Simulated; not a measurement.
# As vacancy in GaAs: how the atoms around it move

An As vacancy in GaAs, a crystal with space group F4̄3m: neutral, in a supercell of 23 atoms whose total spin moment was set to 1 μB. The atoms were relaxed with r²SCAN.

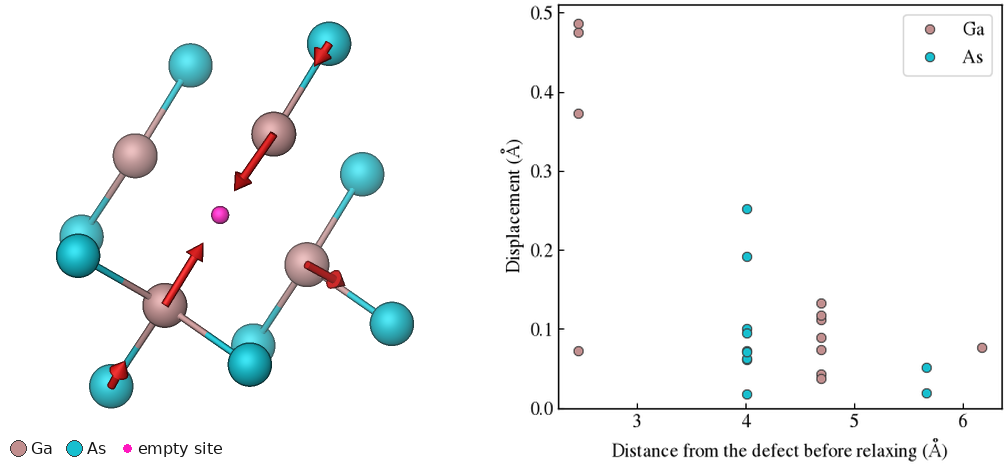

Left: the surroundings of the defect before relaxing, with arrows 3 times as long as the displacements. Right: how far each atom moves.

The nearest neighbours of the empty site are four Ga. Some of them move toward it and others away: Ga from 2.45 Å to 2.03–2.83 Å. The largest displacement is 0.49 Å; beyond 4.0 Å, half the shortest distance between a defect and its periodic image, no atom moves by more than 0.14 Å.

Measured cost: 19 min on 4 threads of Arm Neoverse V1, shared host (relaxation of atoms, r2SCAN, spin-polarised, Ga12As11, 23 atoms, k-mesh 2×2×2, cutoff 500 eV).
